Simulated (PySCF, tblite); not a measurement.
# C7H13BSe: geometry, infrared bands and NMR shifts

Aim: predict the infrared bands and NMR shifts of C7H13BSe (`CC(C)BC1=CCC[Se]1`).

The runs use tblite 0.8.0 and PySCF 2.14.0, with density-fitted response routines of our own; the level of theory stands in each step. All values are computed, except where a source is named. Atoms count from 0, in the outputs and in this text.

## (1) Starting geometry

22 atoms, charge 0, multiplicity 1; geometry from: force field or distance geometry start.

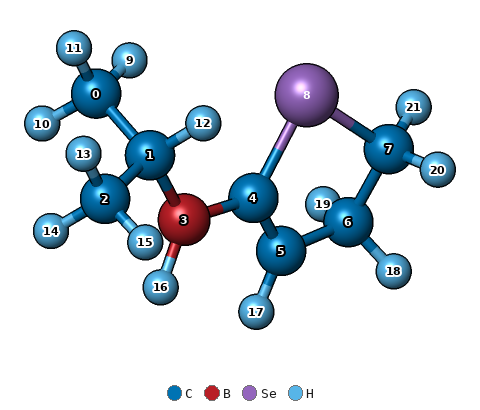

The starting geometry (carbon blue, boron red, selenium purple, hydrogen blue), atoms numbered.

## (2) Optimising the geometry with GFN2-xTB

What the job is given:

```
{"job": {"kind": "relax", "xc": "GFN2-xTB", "basis": "xTB"}, "charge": 0, "multiplicity": 1}
C     -2.069800     1.309800    -0.827900
C     -1.855900     0.264100     0.253400
C     -3.127700    -0.538000     0.519200
B     -0.652300    -0.719700    -0.153100
C      0.853000    -0.278000    -0.072900
C      1.847700    -1.086700    -0.421000
C      3.234900    -0.537700    -0.268700
C      3.178700     0.634100     0.718800
Se     1.410700     1.430700     0.574200
H     -1.164700     1.914900    -0.984500
H     -2.367500     0.829700    -1.789300
H     -2.894500     2.003000    -0.519800
H     -1.577700     0.775400     1.218200
H     -3.946200     0.150200     0.833900
H     -3.466100    -1.057800    -0.402500
H     -2.981000    -1.277600     1.338300
H     -0.896100    -1.844300    -0.431600
H      1.682300    -2.089800    -0.813000
H      3.920100    -1.325300     0.118400
H      3.597400    -0.185500    -1.249400
H      3.305900     0.266800     1.757900
H      3.958400     1.381000     0.486400
```

On the command line:

```
$ OMP_NUM_THREADS=1 python probes_run.py task.json out
```

One launch serves the whole session: the jobs run in the order shown.

Log:

```text
step      E/eV     max force
  0    -706.98378    1.945
  1    -707.10613    0.857
  2    -707.14067    0.502
  3    -707.15402    0.279
  4    -707.16015    0.151
  5    -707.16252    0.131
  6    -707.16539    0.111
  7    -707.16692    0.097
  8    -707.16824    0.079
  9    -707.16914    0.072
 10    -707.17002    0.072
 11    -707.17097    0.102
 12    -707.17212    0.115
 13    -707.17333    0.092
 14    -707.17453    0.099
 15    -707.17577    0.094
 16    -707.17726    0.135
 17    -707.17899    0.144
 18    -707.18054    0.095
 19    -707.18160    0.071
 20    -707.18233    0.052
 21    -707.18296    0.080
 22    -707.18353    0.079
 23    -707.18403    0.055
 24    -707.18448    0.044
 25    -707.18493    0.053
 26    -707.18544    0.060
 27    -707.18599    0.055
 28    -707.18652    0.065
 29    -707.18703    0.054
 30    -707.18750    0.053
 31    -707.18792    0.046
 32    -707.18828    0.046
 33    -707.18855    0.037
 34    -707.18874    0.028
 35    -707.18887    0.028
 36    -707.18898    0.025
 37    -707.18909    0.026
 38    -707.18918    0.019
 39    -707.18925    0.020
 40    -707.18932    0.020
 41    -707.18940    0.026
 42    -707.18950    0.022
 43    -707.18958    0.017
 44    -707.18964    0.017
 45    -707.18970    0.019
 46    -707.18976    0.020
 47    -707.18983    0.022
 48    -707.18989    0.016
 49    -707.18994    0.016
 50    -707.18999    0.018
 51    -707.19005    0.017
 52    -707.19011    0.018
 53    -707.19017    0.022
 54    -707.19022    0.021
 55    -707.19027    0.018
 56    -707.19033    0.018
 57    -707.19039    0.019
 58    -707.19046    0.023
 59    -707.19053    0.020
 60    -707.19059    0.016
 61    -707.19064    0.016
 62    -707.19068    0.016
 63    -707.19072    0.019
 64    -707.19077    0.015
 65    -707.19081    0.011
 66    -707.19083    0.012
 67    -707.19086    0.013
 68    -707.19088    0.011
 69    -707.19090    0.011
 70    -707.19092    0.007
```

The steps of the relaxation: (not every step is listed)

```
step  energy from step 0 (eV)  largest force (eV/Å)
   0                   0.0000                1.9452
   1                  -0.1223                0.8571
   2                  -0.1569                0.5017
   3                  -0.1702                0.2794
   4                  -0.1764                0.1511
   5                  -0.1787                0.1310
   6                  -0.1816                0.1109
   7                  -0.1831                0.0969
   8                  -0.1845                0.0790
  13                  -0.1895                0.0925
  18                  -0.1968                0.0952
  23                  -0.2002                0.0553
  28                  -0.2027                0.0650
  33                  -0.2048                0.0372
  38                  -0.2054                0.0190
  43                  -0.2058                0.0173
  48                  -0.2061                0.0163
  53                  -0.2064                0.0220
  58                  -0.2067                0.0230
  63                  -0.2069                0.0187
  65                  -0.2070                0.0110
  66                  -0.2070                0.0117
  67                  -0.2071                0.0134
  68                  -0.2071                0.0112
  69                  -0.2071                0.0108
  70                  -0.2071                0.0067
```

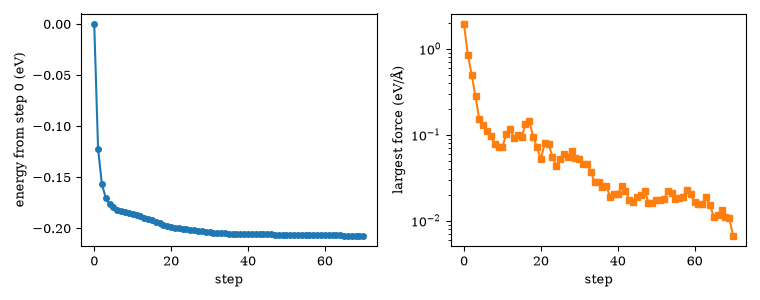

Energy and force, step by step.

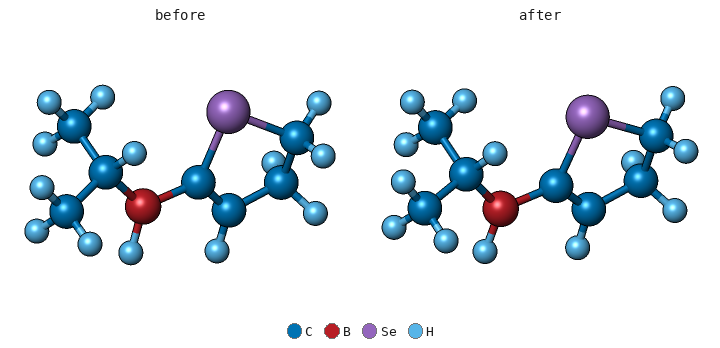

Before and after, at one scale.

Close pairs (by a distance rule), those that changed most:

```
  bond  before (Å)  after (Å)  change (Å)
C0–H11       1.121      1.088      -0.032
C7–Se8       1.945      1.976      +0.032
 B3–C4       1.571      1.540      -0.031
C0–H10       1.115      1.088      -0.027
C1–H12       1.127      1.101      -0.026
C2–H15       1.113      1.088      -0.026
C2–H13       1.115      1.089      -0.026
 C1–B3       1.607      1.582      -0.025
```

The final coordinates are the input of the step that follows.

## (3) Infrared spectrum with GFN2-xTB

What the job is given:

```
{"job": {"kind": "ir", "xc": "GFN2-xTB", "basis": "xTB"}, "charge": 0, "multiplicity": 1}
C     -2.018754     1.254394    -0.835681
C     -1.834292     0.191193     0.263437
C     -3.179944    -0.471546     0.563972
B     -0.686635    -0.800883    -0.185470
C      0.785852    -0.372853    -0.042965
C      1.860902    -1.081756    -0.418269
C      3.233214    -0.514105    -0.244951
C      3.173411     0.660741     0.727394
Se     1.308442     1.314171     0.745782
H     -1.088287     1.794032    -1.006373
H     -2.327320     0.789016    -1.769695
H     -2.781650     1.971520    -0.538817
H     -1.512881     0.735697     1.164547
H     -3.913269     0.268256     0.881853
H     -3.562269    -0.973096    -0.322581
H     -3.074586    -1.210049     1.355390
H     -0.918491    -1.852065    -0.647088
H      1.762276    -2.049038    -0.888017
H      3.927012    -1.277474     0.116074
H      3.594484    -0.187288    -1.226870
H      3.410358     0.349531     1.746597
H      3.832019     1.480987     0.446470
```

Log:

```text
mode    cm-1     km/mol
  1      23.4      1.77
  2      55.3      0.16
  3      79.0      0.43
  4      92.6      0.16
  5     177.9      0.07
  6     210.1      0.06
  7     222.6      0.27
  8     230.0      0.68
  9     262.8      0.11
 10     316.8      0.47
 11     369.6      1.61
 12     393.8      1.63
 13     441.9      3.47
 14     494.4      7.90
 15     576.2     14.47
 16     654.4     10.30
 17     709.0     89.50
 18     764.6      0.02
 19     796.5      3.56
 20     851.7      8.45
 21     937.3      3.13
 22     939.1     13.64
 23     947.4      2.64
 24     952.6     22.83
 25     988.2      5.47
 26    1003.9     18.51
 27    1063.7     44.89
 28    1075.0     14.23
 29    1092.7      7.09
 30    1112.8     10.12
 31    1144.6     30.88
 32    1156.1     19.25
 33    1189.6     21.42
 34    1210.6     31.17
 35    1232.0      8.87
 36    1268.7     16.58
 37    1294.4      6.48
 38    1321.4      8.93
 39    1398.1      1.45
 40    1416.4      0.18
 41    1442.0      6.77
 42    1463.8      5.84
 43    1492.0      0.19
 44    1499.5      2.01
 45    1508.4      1.67
 46    1510.1      2.30
 47    1596.6    150.52
 48    2629.6    134.52
 49    2867.2     80.19
 50    2917.7     17.74
 51    2955.4     22.56
 52    2964.8     41.19
 53    2995.5     22.12
 54    3010.0     17.49
 55    3013.2     70.93
 56    3017.5     41.86
 57    3025.2      3.67
 58    3030.7     80.41
 59    3036.3     35.64
 60    3072.9     30.29
```

The strongest bands and the atoms that carry them (share of the mass-weighted mode):

```
cm⁻¹  km/mol                         atoms
 709    89.5             H16 42 %, B3 38 %
1064    44.9    C6 18 %, H18 15 %, C7 15 %
1597   150.5              C5 49 %, C4 45 %
2630   134.5                      H16 92 %
2867    80.2                      H12 93 %
3013    70.9             H13 54 %, H9 34 %
3018    41.9            H11 62 %, H10 18 %
3031    80.4  H14 56 %, H10 20 %, H15 11 %
```

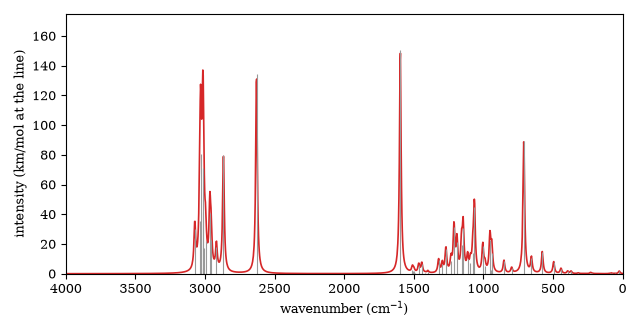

The infrared spectrum from these modes, unscaled. Lines are broadened to a width of 14 cm⁻¹ (Lorentzian).

## (4) Nuclear shieldings: PBE0/pcSseg-1

The job, as its differences from that of step 3:

```diff
@@ -1,2 +1,2 @@
-{"job": {"kind": "ir", "xc": "GFN2-xTB", "basis": "xTB"}, "charge": 0, "multiplicity": 1}
+{"job": {"kind": "nmr", "xc": "PBE0", "basis": "pcSseg-1"}, "charge": 0, "multiplicity": 1}
 C     -2.018754     1.254394    -0.835681
```

Level: GIAO PBE0/pcSseg-1 NMR shielding, non-relativistic, gas phase.

Log:

```text
coarse grid: 80912 points
cycle   1  E = -2699.9421486238  dE = -7.093e-02  |g| = 7.747e-01  |ddm| = 4.294e+00
cycle   2  E = -2699.9326620015  dE =  9.487e-03  |g| = 6.160e-01  |ddm| = 9.351e-01
cycle   3  E = -2699.9949193005  dE = -6.226e-02  |g| = 1.856e-01  |ddm| = 6.698e-01
cycle   4  E = -2700.0026029557  dE = -7.684e-03  |g| = 7.178e-02  |ddm| = 2.098e-01
cycle   5  E = -2700.0037823112  dE = -1.179e-03  |g| = 1.743e-02  |ddm| = 7.211e-02
cycle   6  E = -2700.0038683548  dE = -8.604e-05  |g| = 4.407e-03  |ddm| = 2.439e-02
cycle   7  E = -2700.0038735542  dE = -5.199e-06  |g| = 1.420e-03  |ddm| = 5.859e-03
final grid: 172576 points
cycle   8  E = -2700.0038774358  dE =  3.554e-07  |g| = 1.932e-03  |ddm| = 3.787e-03
cycle   9  E = -2700.0038762841  dE =  1.152e-06  |g| = 2.829e-03  |ddm| = 4.603e-03
cycle  10  E = -2700.0038783554  dE = -2.071e-06  |g| = 2.072e-04  |ddm| = 2.915e-03
cycle  11  E = -2700.0038783680  dE = -1.260e-08  |g| = 3.999e-05  |ddm| = 2.548e-04
cycle  12  E = -2700.0038783683  dE = -3.274e-10  |g| = 1.415e-05  |ddm| = 4.010e-05
converged SCF energy = -2700.0038783683

GIAO shielding tensors (ppm)
atom      isotropic    diamagn.    paramagn.     s11        s22        s33       span
  0 C      170.514     248.664     -78.150    152.590    169.410    189.541     36.951
  1 C      154.526     251.464     -96.937    137.240    160.979    165.360     28.120
  2 C      163.771     244.066     -80.295    147.214    158.692    185.407     38.193
  3 B       28.611     191.354    -162.743    -38.294     13.190    110.937    149.231
  4 C       21.914     257.029    -235.115    -70.381     27.293    108.830    179.211
  5 C       24.333     253.544    -229.210    -66.803     23.655    116.148    182.951
  6 C      142.294     250.700    -108.406    108.628    150.866    167.388     58.760
  7 C      153.723     250.082     -96.358    108.722    173.134    179.314     70.592
  8 Se    1394.849    3000.212   -1605.363   1000.123   1053.245   2131.180   1131.057
  9 H       30.389      32.126      -1.737     23.409     31.391     36.367     12.958
 10 H       31.193      30.938       0.254     27.675     28.406     37.497      9.822
 11 H       30.632      30.235       0.397     27.119     28.103     36.672      9.552
 12 H       30.159      34.507      -4.349     23.940     30.596     35.940     12.000
 13 H       30.672      28.320       2.352     26.170     28.788     37.058     10.888
 14 H       30.564      28.836       1.727     27.045     28.255     36.391      9.346
 15 H       30.237      29.025       1.213     25.820     27.938     36.955     11.135
 16 H       24.802      32.624      -7.822     20.104     25.928     28.375      8.272
 17 H       24.974      33.202      -8.229     23.083     24.234     27.604      4.521
 18 H       28.411      28.048       0.363     23.449     26.521     35.264     11.816
 19 H       28.461      29.000      -0.539     23.655     26.609     35.118     11.463
 20 H       28.310      30.457      -2.147     21.205     27.033     36.693     15.488
 21 H       28.601      29.648      -1.047     23.033     26.544     36.226     13.193
```

It took 66 s on 1 thread of Arm Neoverse V1, shared host; peak memory 1.2 GiB.

The references, computed at this level on geometries of the same kind, shield at (ppm): 1H TMS 31.72, 13C TMS 186.9, 11B BF3·OEt2 100.1, 77Se Me2Se 1758. Their shielding less the atom's gives the shift. The references are single molecules in the gas phase. Atoms listed in one row are averaged.

```
                      atoms                                   environment  σ (ppm)  δ (ppm)
                         C4               fully substituted alkene carbon     21.9    165.0
                         C5                                     alkene CH     24.3    162.6
                         C6                               allylic sp3 CH2    142.3     44.6
                         C7                          sp3 CH2 bonded to Se    153.7     33.2
                         C1                            sp3 CH bonded to B    154.5     32.4
                     C0, C2                                 methyl carbon    167.1     19.8
                        H16             hydrogen on a boron bonded to 2 C    24.80     6.91
                        H17                      hydrogen on an alkene CH    24.97     6.74
                   H18, H19                hydrogen on an allylic sp3 CH2    28.44     3.28
                   H20, H21           hydrogen on an sp3 CH2 bonded to Se    28.46     3.26
                        H12             hydrogen on an sp3 CH bonded to B    30.16     1.56
H9, H10, H11, H13, H14, H15                   hydrogen on a methyl carbon    30.61     1.10
                         B3                        boron bonded to 2 C, H     28.6     71.5
                        Se8  selenium bonded to 2 C, in a 5-membered ring     1395      363
```

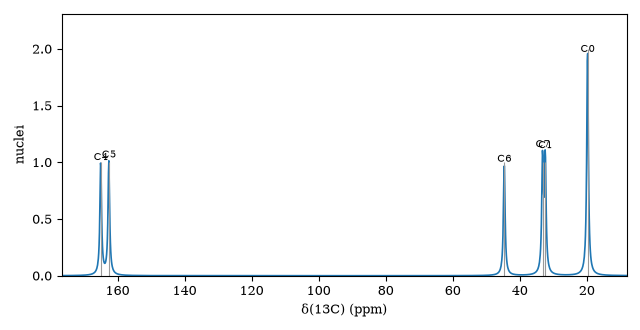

13C lines at the computed shifts, without couplings. Lines are broadened to a width of 0.58 ppm (Lorentzian).

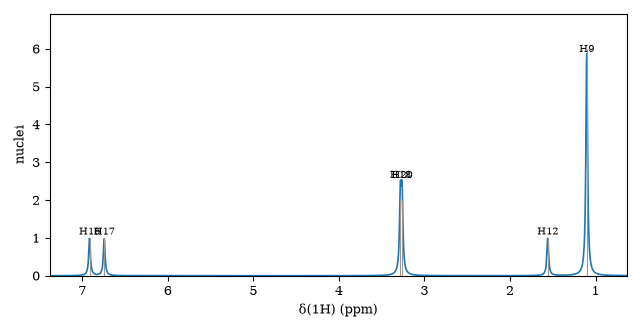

1H lines at the computed shifts, without couplings. Lines are broadened to a width of 0.02 ppm (Lorentzian).

Charges from the same density, by scheme (e):

```
 atoms  Mulliken    IAO  Hirshfeld  ESP fit
C0, C2     -0.23  -0.40      -0.12    -0.43
    C1     -0.58  -0.23      -0.09     0.49
    B3      0.54   0.14       0.15     0.14
    C4     -0.37  -0.24      -0.11    -0.39
    C5     -0.15  -0.09      -0.02     0.26
    C6     -0.15  -0.27      -0.07    -0.39
    C7     -0.26  -0.37      -0.08     0.14
   Se8     -0.07   0.14       0.05    -0.18
```

Mulliken charges:

C0 -0.25; C1 -0.58; C2 -0.20; B3 0.54; C4 -0.37; C5 -0.15; C6 -0.15; C7 -0.26; Se8 -0.07; H9 0.13; H10 0.11; H11 0.12; H12 0.13; H13 0.10; H14 0.10; H15 0.11; H16 0.00; H17 0.10; H18 0.14; H19 0.15; H20 0.16; H21 0.15

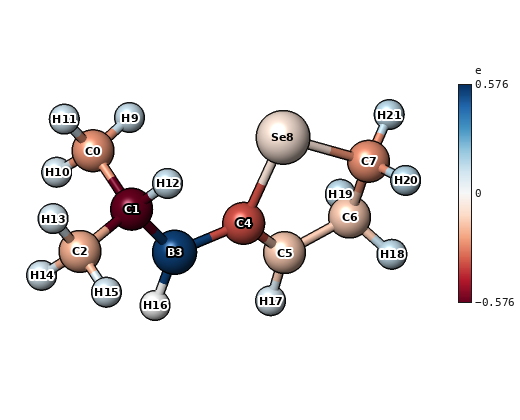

Mulliken charges, as colours on the atoms.

Mayer bond orders: C0–C1 1.02, C1–C2 1.05, C1–B3 0.94, B3–C4 0.91, C4–C5 1.75, C5–C6 1.05, C6–C7 1.01, C7–Se8 1.01, Se8–C4 1.04.

Ring of atoms C4, C5, C6, C7, Se8: NICS(0) -3.9, NICS(1) -2.6, NICS(1)zz 0.2 ppm (means of both faces).

## (5) What came out

| quantity | value |
| --- | --- |
| strongest single infrared mode (GFN2-xTB) | 1597 cm⁻¹, 151 km/mol |
| zero-point energy (GFN2-xTB) | 113.7 kcal/mol |
| 13C shifts against TMS (PBE0/pcSseg-1, means over atoms taken as alike) | 165.0, 162.6, 44.6, 33.2, 32.4, 19.8 ppm |
| 1H shifts against TMS (PBE0/pcSseg-1, means over atoms taken as alike) | 6.91, 6.74, 3.28, 3.26, 1.56, 1.10 ppm |
| 11B shifts against BF3·OEt2 (PBE0/pcSseg-1) | 71.5 ppm |
| 77Se shifts against Me2Se (PBE0/pcSseg-1) | 363 ppm |

What this shows: Relaxing lowered the energy by 0.207 eV in 70 steps; the close pair that moved most is C0–H11, from 1.121 to 1.088 Å. All 60 modes are real, so the xTB geometry is a minimum. The strongest single mode, at 1597 cm⁻¹, moves mainly C5 and C4. GFN2-xTB is a fitted tight-binding method: band positions and strengths are rough. Its intensities can rank the bands wrongly. At PBE0/pcSseg-1: The widest tensor belongs to Se8: span 1131 ppm, with a paramagnetic part of -1605 ppm. Spin-orbit coupling is left out, which matters for shieldings and couplings at and beside the heavy atoms.
